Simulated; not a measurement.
## CH7FSSi: molecular dynamics (part 1 of 4)

- system: CH7FSSi
- method: RKS revPBE-D4/def2-SVP

It belongs to a series of runs on one base structure; here: dynamics from the highest image of the converged band. Figures and captions count atoms from 1; the log counts them from 0 in places.

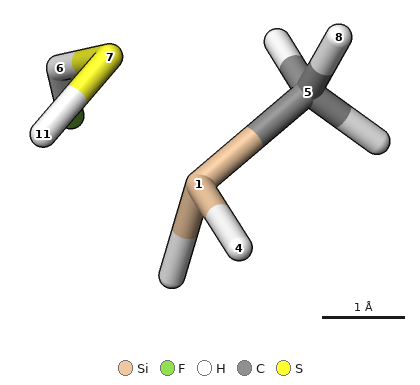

Figure 1. The structure as given in the input (stick view, seen at a tilt; atoms are numbered from 1 in the order of the input). Bond lengths as drawn: C–H 1.11 Å, C–Si 1.88 Å, F–H 1.17 Å, H–S 1.36 to 1.62 Å and H–Si 1.51 Å.

## Input
```yaml
crystal:
  periodic: [false, false, false]
  atoms:
    - { symbol: Si, position_ang: [-0.449196, 0.13022, -0.535225] }
    - { symbol: F, position_ang: [1.454602, 0.553391, -0.960471] }
    - { symbol: H, position_ang: [-0.532709, -0.026718, -2.033777] }
    - { symbol: H, position_ang: [-1.820139, 0.697772, -0.232621] }
    - { symbol: C, position_ang: [-0.193521, -1.503072, 0.363565] }
    - { symbol: H, position_ang: [1.447678, 1.189478, 0.018458] }
    - { symbol: S, position_ang: [0.463533, 1.681114, 1.209237] }
    - { symbol: H, position_ang: [-0.357956, -1.39429, 1.453606] }
    - { symbol: H, position_ang: [-0.918587, -2.248373, -0.025758] }
    - { symbol: H, position_ang: [0.829458, -1.890758, 0.190408] }
    - { symbol: H, position_ang: [0.076836, 2.811138, 0.552478] }
basis:
  gaussian: { orbitals: def2-SVP }
hamiltonian:
  xc: revpbe
  dispersion: d4
md:
  timestep: 0.5
  n_steps: 200
  ensemble: nve
  temperature: 300.0
  initial_velocities: maxwell_boltzmann
  seed: 7199
```

Machine: 2 threads of Intel Xeon (Sapphire Rapids), 16 GiB of memory available, shared host.

Launch command:
```bash
dft run input.yaml --threads 2 --pin off --max-ram 3072MiB --backend cpu --events-out ev --progress --plain --runs-dir out
```

## The program's output
```
Engine: dft, x86_64-unknown-linux-gnu
Functional definition: revPBE
  parameter kappa = 1.245
  parameter beta = 0.06672455060314922
  exchange = pbe_x(kappa = kappa, mu = beta*pi^2/3)
  correlation = pbe_c(beta = beta)
1113 factors; their error is unknown
mean field evaluation 1: about -22560.4516 eV, gradient 5.4e1 eV
mean field evaluation 2: about -22549.8944 eV, gradient 8.4e1 eV
mean field evaluation 4: about -22567.2269 eV, gradient 7.6e0 eV
mean field evaluation 8: about -22567.3542 eV, gradient 8.5e-2 eV
mean field evaluation 16: about -22567.2841 eV, gradient 5.4e-5 eV
mean field -22567.28413126 eV, -829.3323951693 hartree, gradient 5.4e-5 eV, S^2 0.000000; 0 other end points of the search recorded, 0 dependent functions left out
the calculation of the forces begins
reference -22567.28417399 eV, -829.3323967394 hartree; 26, 26 occupied and 73, 73 virtual orbitals, 1113 factors
md step     0: t =     0.00 fs  T =   300.0 K  F+E_penalty+E_count = -22567.95912014 eV  E_kin = 0.349002 eV  conserved = -22567.61011814 eV  (26 SCF iters)
these checks for a lower state are left out or cut short: starts, cluster_reference, orbital_swaps, neighbouring_geometries, increment
1113 factors; their error is unknown
mean field -22567.27884011 eV, -829.3322007229 hartree, gradient 1.7e-5 eV, S^2 0.000000; 0 other end points of the search recorded, 0 dependent functions left out
the calculation of the forces begins
reference -22567.27888273 eV, -829.3322022892 hartree; 26, 26 occupied and 73, 73 virtual orbitals, 1113 factors
md step     1: t =     0.50 fs  T =   296.2 K  F+E_penalty+E_count = -22567.95462993 eV  E_kin = 0.344535 eV  conserved = -22567.61009472 eV  (30 SCF iters, 3 dispersion substeps)
[... from here on the SCF iterations and repeated set-up lines of each step are left out, up to the last step ...]
md step     2: t =     1.00 fs  T =   285.2 K  F+E_penalty+E_count = -22567.94172115 eV  E_kin = 0.331731 eV  conserved = -22567.60999055 eV  (31 SCF iters, 3 dispersion substeps)
md step     3: t =     1.50 fs  T =   268.4 K  F+E_penalty+E_count = -22567.92209597 eV  E_kin = 0.312274 eV  conserved = -22567.60982215 eV  (30 SCF iters, 3 dispersion substeps)
md step     4: t =     2.00 fs  T =   248.3 K  F+E_penalty+E_count = -22567.89845649 eV  E_kin = 0.288837 eV  conserved = -22567.60961999 eV  (31 SCF iters, 3 dispersion substeps)
md step     5: t =     2.50 fs  T =   227.4 K  F+E_penalty+E_count = -22567.87401255 eV  E_kin = 0.264587 eV  conserved = -22567.60942530 eV  (30 SCF iters, 3 dispersion substeps)
md step     6: t =     3.00 fs  T =   208.5 K  F+E_penalty+E_count = -22567.85183719 eV  E_kin = 0.242557 eV  conserved = -22567.60927999 eV  (30 SCF iters, 3 dispersion substeps)
md step     7: t =     3.50 fs  T =   193.4 K  F+E_penalty+E_count = -22567.83421708 eV  E_kin = 0.225002 eV  conserved = -22567.60921534 eV  (29 SCF iters, 3 dispersion substeps)
md step     8: t =     4.00 fs  T =   183.0 K  F+E_penalty+E_count = -22567.82217574 eV  E_kin = 0.212935 eV  conserved = -22567.60924105 eV  (30 SCF iters, 3 dispersion substeps)
md step     9: t =     4.50 fs  T =   177.1 K  F+E_penalty+E_count = -22567.81532897 eV  E_kin = 0.205988 eV  conserved = -22567.60934118 eV  (28 SCF iters, 3 dispersion substeps)
md step    10: t =     5.00 fs  T =   174.2 K  F+E_penalty+E_count = -22567.81213317 eV  E_kin = 0.202654 eV  conserved = -22567.60947871 eV  (29 SCF iters, 3 dispersion substeps)
md step    11: t =     5.50 fs  T =   172.6 K  F+E_penalty+E_count = -22567.81045294 eV  E_kin = 0.200845 eV  conserved = -22567.60960830 eV  (30 SCF iters, 3 dispersion substeps)
md step    12: t =     6.00 fs  T =   170.7 K  F+E_penalty+E_count = -22567.80825767 eV  E_kin = 0.198566 eV  conserved = -22567.60969141 eV  (29 SCF iters, 3 dispersion substeps)
md step    13: t =     6.50 fs  T =   167.2 K  F+E_penalty+E_count = -22567.80421628 eV  E_kin = 0.194508 eV  conserved = -22567.60970831 eV  (29 SCF iters, 3 dispersion substeps)
md step    14: t =     7.00 fs  T =   161.9 K  F+E_penalty+E_count = -22567.79800461 eV  E_kin = 0.188341 eV  conserved = -22567.60966327 eV  (29 SCF iters, 3 dispersion substeps)
md step    15: t =     7.50 fs  T =   155.3 K  F+E_penalty+E_count = -22567.79024732 eV  E_kin = 0.180666 eV  conserved = -22567.60958114 eV  (29 SCF iters, 3 dispersion substeps)
md step    16: t =     8.00 fs  T =   148.4 K  F+E_penalty+E_count = -22567.78214808 eV  E_kin = 0.172653 eV  conserved = -22567.60949497 eV  (29 SCF iters, 3 dispersion substeps)
md step    17: t =     8.50 fs  T =   142.3 K  F+E_penalty+E_count = -22567.77497992 eV  E_kin = 0.165546 eV  conserved = -22567.60943386 eV  (29 SCF iters, 3 dispersion substeps)
md step    18: t =     9.00 fs  T =   137.7 K  F+E_penalty+E_count = -22567.76964301 eV  E_kin = 0.160231 eV  conserved = -22567.60941166 eV  (28 SCF iters, 3 dispersion substeps)
md step    19: t =     9.50 fs  T =   135.0 K  F+E_penalty+E_count = -22567.76645688 eV  E_kin = 0.157034 eV  conserved = -22567.60942302 eV  (30 SCF iters, 3 dispersion substeps)
md step    20: t =    10.00 fs  T =   133.9 K  F+E_penalty+E_count = -22567.76523223 eV  E_kin = 0.155781 eV  conserved = -22567.60945084 eV  (31 SCF iters, 3 dispersion substeps)
md step    21: t =    10.50 fs  T =   134.1 K  F+E_penalty+E_count = -22567.76552784 eV  E_kin = 0.156053 eV  conserved = -22567.60947527 eV  (30 SCF iters, 3 dispersion substeps)
md step    22: t =    11.00 fs  T =   135.4 K  F+E_penalty+E_count = -22567.76694435 eV  E_kin = 0.157459 eV  conserved = -22567.60948561 eV  (30 SCF iters, 3 dispersion substeps)
md step    23: t =    11.50 fs  T =   137.4 K  F+E_penalty+E_count = -22567.76930729 eV  E_kin = 0.159827 eV  conserved = -22567.60947979 eV  (31 SCF iters, 3 dispersion substeps)
md step    24: t =    12.00 fs  T =   140.3 K  F+E_penalty+E_count = -22567.77269513 eV  E_kin = 0.163230 eV  conserved = -22567.60946561 eV  (30 SCF iters, 3 dispersion substeps)
md step    25: t =    12.50 fs  T =   144.3 K  F+E_penalty+E_count = -22567.77732194 eV  E_kin = 0.167867 eV  conserved = -22567.60945527 eV  (31 SCF iters, 3 dispersion substeps)
md step    26: t =    13.00 fs  T =   149.5 K  F+E_penalty+E_count = -22567.78334648 eV  E_kin = 0.173886 eV  conserved = -22567.60946087 eV  (31 SCF iters, 3 dispersion substeps)
md step    27: t =    13.50 fs  T =   155.7 K  F+E_penalty+E_count = -22567.79068096 eV  E_kin = 0.181190 eV  conserved = -22567.60949100 eV  (31 SCF iters, 3 dispersion substeps)
md step    28: t =    14.00 fs  T =   162.7 K  F+E_penalty+E_count = -22567.79885807 eV  E_kin = 0.189310 eV  conserved = -22567.60954791 eV  (31 SCF iters, 3 dispersion substeps)
md step    29: t =    14.50 fs  T =   169.7 K  F+E_penalty+E_count = -22567.80699517 eV  E_kin = 0.197368 eV  conserved = -22567.60962684 eV  (31 SCF iters, 3 dispersion substeps)
md step    30: t =    15.00 fs  T =   175.5 K  F+E_penalty+E_count = -22567.81387201 eV  E_kin = 0.204156 eV  conserved = -22567.60971594 eV  (31 SCF iters, 3 dispersion substeps)
md step    31: t =    15.50 fs  T =   179.1 K  F+E_penalty+E_count = -22567.81812396 eV  E_kin = 0.208327 eV  conserved = -22567.60979705 eV  (31 SCF iters, 3 dispersion substeps)
md step    32: t =    16.00 fs  T =   179.4 K  F+E_penalty+E_count = -22567.81853326 eV  E_kin = 0.208686 eV  conserved = -22567.60984719 eV  (31 SCF iters, 3 dispersion substeps)
md step    33: t =    16.50 fs  T =   175.8 K  F+E_penalty+E_count = -22567.81437928 eV  E_kin = 0.204534 eV  conserved = -22567.60984502 eV  (31 SCF iters, 3 dispersion substeps)
md step    34: t =    17.00 fs  T =   168.5 K  F+E_penalty+E_count = -22567.80576662 eV  E_kin = 0.195989 eV  conserved = -22567.60977776 eV  (31 SCF iters, 3 dispersion substeps)
md step    35: t =    17.50 fs  T =   158.3 K  F+E_penalty+E_count = -22567.79382133 eV  E_kin = 0.184174 eV  conserved = -22567.60964694 eV  (31 SCF iters, 3 dispersion substeps)
md step    36: t =    18.00 fs  T =   147.1 K  F+E_penalty+E_count = -22567.78064741 eV  E_kin = 0.171173 eV  conserved = -22567.60947447 eV  (27 SCF iters, 3 dispersion substeps)
md step    37: t =    18.50 fs  T =   137.3 K  F+E_penalty+E_count = -22567.76897334 eV  E_kin = 0.159673 eV  conserved = -22567.60930053 eV  (31 SCF iters, 3 dispersion substeps)
md step    38: t =    19.00 fs  T =   131.0 K  F+E_penalty+E_count = -22567.76152767 eV  E_kin = 0.152356 eV  conserved = -22567.60917212 eV  (30 SCF iters, 3 dispersion substeps)
md step    39: t =    19.50 fs  T =   130.0 K  F+E_penalty+E_count = -22567.76031422 eV  E_kin = 0.151186 eV  conserved = -22567.60912815 eV  (31 SCF iters, 3 dispersion substeps)
md step    40: t =    20.00 fs  T =   134.8 K  F+E_penalty+E_count = -22567.76602968 eV  E_kin = 0.156849 eV  conserved = -22567.60918099 eV  (30 SCF iters, 3 dispersion substeps)
md step    41: t =    20.50 fs  T =   144.9 K  F+E_penalty+E_count = -22567.77785872 eV  E_kin = 0.168543 eV  conserved = -22567.60931593 eV  (30 SCF iters, 3 dispersion substeps)
md step    42: t =    21.00 fs  T =   158.3 K  F+E_penalty+E_count = -22567.79370788 eV  E_kin = 0.184213 eV  conserved = -22567.60949503 eV  (30 SCF iters, 3 dispersion substeps)
md step    43: t =    21.50 fs  T =   172.9 K  F+E_penalty+E_count = -22567.81078450 eV  E_kin = 0.201111 eV  conserved = -22567.60967390 eV  (29 SCF iters, 3 dispersion substeps)
md step    44: t =    22.00 fs  T =   186.1 K  F+E_penalty+E_count = -22567.82628621 eV  E_kin = 0.216470 eV  conserved = -22567.60981598 eV  (30 SCF iters, 3 dispersion substeps)
md step    45: t =    22.50 fs  T =   196.1 K  F+E_penalty+E_count = -22567.83797782 eV  E_kin = 0.228077 eV  conserved = -22567.60990062 eV  (29 SCF iters, 3 dispersion substeps)
md step    46: t =    23.00 fs  T =   201.7 K  F+E_penalty+E_count = -22567.84452780 eV  E_kin = 0.234604 eV  conserved = -22567.60992367 eV  (29 SCF iters, 3 dispersion substeps)
md step    47: t =    23.50 fs  T =   202.6 K  F+E_penalty+E_count = -22567.84559626 eV  E_kin = 0.235706 eV  conserved = -22567.60989016 eV  (29 SCF iters, 3 dispersion substeps)
md step    48: t =    24.00 fs  T =   199.4 K  F+E_penalty+E_count = -22567.84175663 eV  E_kin = 0.231946 eV  conserved = -22567.60981028 eV  (29 SCF iters, 3 dispersion substeps)
md step    49: t =    24.50 fs  T =   193.1 K  F+E_penalty+E_count = -22567.83433305 eV  E_kin = 0.224637 eV  conserved = -22567.60969632 eV  (30 SCF iters, 3 dispersion substeps)
md step    50: t =    25.00 fs  T =   185.4 K  F+E_penalty+E_count = -22567.82520145 eV  E_kin = 0.215640 eV  conserved = -22567.60956178 eV  (30 SCF iters, 3 dispersion substeps)
md step    51: t =    25.50 fs  T =   178.0 K  F+E_penalty+E_count = -22567.81654991 eV  E_kin = 0.207124 eV  conserved = -22567.60942594 eV  (29 SCF iters, 3 dispersion substeps)
md step    52: t =    26.00 fs  T =   173.0 K  F+E_penalty+E_count = -22567.81055979 eV  E_kin = 0.201246 eV  conserved = -22567.60931385 eV  (29 SCF iters, 3 dispersion substeps)
md step    53: t =    26.50 fs  T =   171.7 K  F+E_penalty+E_count = -22567.80901515 eV  E_kin = 0.199766 eV  conserved = -22567.60924964 eV  (31 SCF iters, 3 dispersion substeps)
md step    54: t =    27.00 fs  T =   175.1 K  F+E_penalty+E_count = -22567.81293472 eV  E_kin = 0.203689 eV  conserved = -22567.60924603 eV  (30 SCF iters, 3 dispersion substeps)
md step    55: t =    27.50 fs  T =   183.2 K  F+E_penalty+E_count = -22567.82238137 eV  E_kin = 0.213083 eV  conserved = -22567.60929819 eV  (29 SCF iters, 3 dispersion substeps)
md step    56: t =    28.00 fs  T =   195.3 K  F+E_penalty+E_count = -22567.83655465 eV  E_kin = 0.227172 eV  conserved = -22567.60938228 eV  (30 SCF iters, 3 dispersion substeps)
md step    57: t =    28.50 fs  T =   210.3 K  F+E_penalty+E_count = -22567.85414309 eV  E_kin = 0.244673 eV  conserved = -22567.60947031 eV  (30 SCF iters, 3 dispersion substeps)
md step    58: t =    29.00 fs  T =   227.1 K  F+E_penalty+E_count = -22567.87374435 eV  E_kin = 0.264200 eV  conserved = -22567.60954414 eV  (30 SCF iters, 3 dispersion substeps)
md step    59: t =    29.50 fs  T =   244.6 K  F+E_penalty+E_count = -22567.89414376 eV  E_kin = 0.284541 eV  conserved = -22567.60960250 eV  (30 SCF iters, 3 dispersion substeps)
md step    60: t =    30.00 fs  T =   261.9 K  F+E_penalty+E_count = -22567.91435142 eV  E_kin = 0.304696 eV  conserved = -22567.60965540 eV  (31 SCF iters, 3 dispersion substeps)
md step    61: t =    30.50 fs  T =   278.3 K  F+E_penalty+E_count = -22567.93347087 eV  E_kin = 0.323758 eV  conserved = -22567.60971244 eV  (30 SCF iters, 3 dispersion substeps)
md step    62: t =    31.00 fs  T =   293.0 K  F+E_penalty+E_count = -22567.95057460 eV  E_kin = 0.340802 eV  conserved = -22567.60977252 eV  (31 SCF iters, 3 dispersion substeps)
md step    63: t =    31.50 fs  T =   305.1 K  F+E_penalty+E_count = -22567.96473831 eV  E_kin = 0.354918 eV  conserved = -22567.60982006 eV  (31 SCF iters, 3 dispersion substeps)
md step    64: t =    32.00 fs  T =   314.1 K  F+E_penalty+E_count = -22567.97527397 eV  E_kin = 0.365441 eV  conserved = -22567.60983315 eV  (31 SCF iters, 3 dispersion substeps)
md step    65: t =    32.50 fs  T =   320.0 K  F+E_penalty+E_count = -22567.98206012 eV  E_kin = 0.372267 eV  conserved = -22567.60979289 eV  (30 SCF iters, 3 dispersion substeps)
md step    66: t =    33.00 fs  T =   323.3 K  F+E_penalty+E_count = -22567.98581424 eV  E_kin = 0.376119 eV  conserved = -22567.60969532 eV  (31 SCF iters, 3 dispersion substeps)
md step    67: t =    33.50 fs  T =   325.4 K  F+E_penalty+E_count = -22567.98815149 eV  E_kin = 0.378599 eV  conserved = -22567.60955299 eV  (30 SCF iters, 3 dispersion substeps)
md step    68: t =    34.00 fs  T =   328.3 K  F+E_penalty+E_count = -22567.99136823 eV  E_kin = 0.381972 eV  conserved = -22567.60939655 eV  (30 SCF iters, 3 dispersion substeps)
md step    69: t =    34.50 fs  T =   334.1 K  F+E_penalty+E_count = -22567.99795872 eV  E_kin = 0.388691 eV  conserved = -22567.60926766 eV  (30 SCF iters, 3 dispersion substeps)
md step    70: t =    35.00 fs  T =   344.5 K  F+E_penalty+E_count = -22568.00996910 eV  E_kin = 0.400761 eV  conserved = -22567.60920854 eV  (31 SCF iters, 3 dispersion substeps)
md step    71: t =    35.50 fs  T =   360.3 K  F+E_penalty+E_count = -22568.02835078 eV  E_kin = 0.419101 eV  conserved = -22567.60924999 eV  (29 SCF iters, 3 dispersion substeps)
md step    72: t =    36.00 fs  T =   380.9 K  F+E_penalty+E_count = -22568.05250434 eV  E_kin = 0.443105 eV  conserved = -22567.60939983 eV  (30 SCF iters, 3 dispersion substeps)
md step    73: t =    36.50 fs  T =   404.5 K  F+E_penalty+E_count = -22568.08018862 eV  E_kin = 0.470555 eV  conserved = -22567.60963333 eV  (29 SCF iters, 3 dispersion substeps)
md step    74: t =    37.00 fs  T =   428.1 K  F+E_penalty+E_count = -22568.10791679 eV  E_kin = 0.498022 eV  conserved = -22567.60989511 eV  (29 SCF iters, 3 dispersion substeps)
md step    75: t =    37.50 fs  T =   448.5 K  F+E_penalty+E_count = -22568.13184073 eV  E_kin = 0.521737 eV  conserved = -22567.61010342 eV  (28 SCF iters, 3 dispersion substeps)
md step    76: t =    38.00 fs  T =   463.2 K  F+E_penalty+E_count = -22568.14900199 eV  E_kin = 0.538828 eV  conserved = -22567.61017399 eV  (29 SCF iters, 3 dispersion substeps)
md step    77: t =    38.50 fs  T =   471.5 K  F+E_penalty+E_count = -22568.15859003 eV  E_kin = 0.548534 eV  conserved = -22567.61005624 eV  (29 SCF iters, 3 dispersion substeps)
md step    78: t =    39.00 fs  T =   475.2 K  F+E_penalty+E_count = -22568.16262691 eV  E_kin = 0.552846 eV  conserved = -22567.60978091 eV  (30 SCF iters, 3 dispersion substeps)
md step    79: t =    39.50 fs  T =   477.9 K  F+E_penalty+E_count = -22568.16543308 eV  E_kin = 0.555962 eV  conserved = -22567.60947076 eV  (29 SCF iters, 3 dispersion substeps)
md step    80: t =    40.00 fs  T =   483.5 K  F+E_penalty+E_count = -22568.17175123 eV  E_kin = 0.562468 eV  conserved = -22567.60928317 eV  (28 SCF iters, 3 dispersion substeps)
md step    81: t =    40.50 fs  T =   494.3 K  F+E_penalty+E_count = -22568.18439981 eV  E_kin = 0.575092 eV  conserved = -22567.60930810 eV  (27 SCF iters, 3 dispersion substeps)
md step    82: t =    41.00 fs  T =   510.1 K  F+E_penalty+E_count = -22568.20295762 eV  E_kin = 0.593453 eV  conserved = -22567.60950449 eV  (29 SCF iters, 3 dispersion substeps)
md step    83: t =    41.50 fs  T =   528.3 K  F+E_penalty+E_count = -22568.22436440 eV  E_kin = 0.614623 eV  conserved = -22567.60974168 eV  (30 SCF iters, 3 dispersion substeps)
md step    84: t =    42.00 fs  T =   545.8 K  F+E_penalty+E_count = -22568.24485662 eV  E_kin = 0.634960 eV  conserved = -22567.60989656 eV  (29 SCF iters, 3 dispersion substeps)
md step    85: t =    42.50 fs  T =   560.4 K  F+E_penalty+E_count = -22568.26184690 eV  E_kin = 0.651930 eV  conserved = -22567.60991710 eV  (29 SCF iters, 3 dispersion substeps)
md step    86: t =    43.00 fs  T =   571.6 K  F+E_penalty+E_count = -22568.27479442 eV  E_kin = 0.664975 eV  conserved = -22567.60981974 eV  (29 SCF iters, 3 dispersion substeps)
md step    87: t =    43.50 fs  T =   580.5 K  F+E_penalty+E_count = -22568.28503137 eV  E_kin = 0.675376 eV  conserved = -22567.60965554 eV  (29 SCF iters, 3 dispersion substeps)
md step    88: t =    44.00 fs  T =   589.3 K  F+E_penalty+E_count = -22568.29501305 eV  E_kin = 0.685533 eV  conserved = -22567.60948013 eV  (30 SCF iters, 3 dispersion substeps)
md step    89: t =    44.50 fs  T =   600.1 K  F+E_penalty+E_count = -22568.30744777 eV  E_kin = 0.698108 eV  conserved = -22567.60933942 eV  (30 SCF iters, 3 dispersion substeps)
md step    90: t =    45.00 fs  T =   614.9 K  F+E_penalty+E_count = -22568.32455175 eV  E_kin = 0.715286 eV  conserved = -22567.60926613 eV  (31 SCF iters, 3 dispersion substeps)
md step    91: t =    45.50 fs  T =   634.6 K  F+E_penalty+E_count = -22568.34750496 eV  E_kin = 0.738224 eV  conserved = -22567.60928055 eV  (29 SCF iters, 3 dispersion substeps)
md step    92: t =    46.00 fs  T =   659.1 K  F+E_penalty+E_count = -22568.37610979 eV  E_kin = 0.766718 eV  conserved = -22567.60939191 eV  (29 SCF iters, 3 dispersion substeps)
md step    93: t =    46.50 fs  T =   686.9 K  F+E_penalty+E_count = -22568.40864348 eV  E_kin = 0.799045 eV  conserved = -22567.60959823 eV  (29 SCF iters, 3 dispersion substeps)
md step    94: t =    47.00 fs  T =   715.2 K  F+E_penalty+E_count = -22568.44192284 eV  E_kin = 0.832044 eV  conserved = -22567.60987928 eV  (30 SCF iters, 3 dispersion substeps)
md step    95: t =    47.50 fs  T =   740.5 K  F+E_penalty+E_count = -22568.47166990 eV  E_kin = 0.861482 eV  conserved = -22567.61018775 eV  (27 SCF iters, 3 dispersion substeps)
md step    96: t =    48.00 fs  T =   758.9 K  F+E_penalty+E_count = -22568.49331774 eV  E_kin = 0.882880 eV  conserved = -22567.61043794 eV  (29 SCF iters, 3 dispersion substeps)
md step    97: t =    48.50 fs  T =   767.5 K  F+E_penalty+E_count = -22568.50338061 eV  E_kin = 0.892867 eV  conserved = -22567.61051372 eV  (29 SCF iters, 3 dispersion substeps)
md step    98: t =    49.00 fs  T =   765.8 K  F+E_penalty+E_count = -22568.50122737 eV  E_kin = 0.890916 eV  conserved = -22567.61031183 eV  (28 SCF iters, 3 dispersion substeps)
md step    99: t =    49.50 fs  T =   757.0 K  F+E_penalty+E_count = -22568.49051524 eV  E_kin = 0.880679 eV  conserved = -22567.60983578 eV  (28 SCF iters, 3 dispersion substeps)
```

The revPBE-D4/def2-SVP dynamics run behind this (11 atoms in its input) needed 5.5 min on 2 threads of Intel Xeon Platinum 8488C (Sapphire Rapids). The machine was shared with other jobs. The program was a development build.
